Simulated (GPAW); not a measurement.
# Eigenchannels: CO in line between two W chains

The transmission of CO in line between two W chains is taken apart here into eigenchannels, independent ways through the junction (PBE in GPAW, DZP basis). They are numbered by size at each energy, so that one number can stand for different waves at different energies. Spin–orbit coupling is left out. Both spins are treated alike.

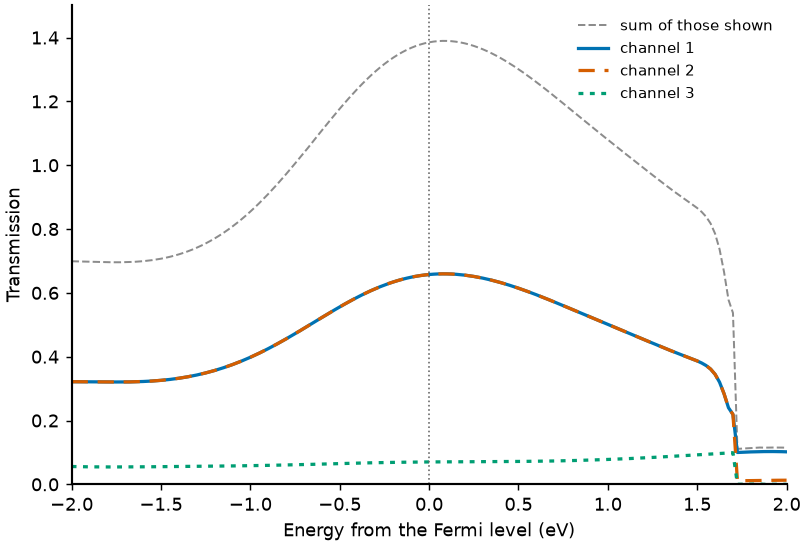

At the Fermi level channel 1, channel 2 and channel 3 pass 0.66, 0.66 and 0.07 of an electron wave for each spin. In this window channel 2 passes more than a tenth only up to 1.70 eV. The leads are straight, evenly spaced chains, which a free chain of such atoms needn't be.

Unless a measurement is named, the values are calculated.

Run time: 6.5 min on 1 thread of Arm Neoverse V1, shared host (GPAW, transmission, PBE, LCAO, W16CO, 18 atoms, k-mesh 1×1×2, basis dzp, transverse mesh 1×1).
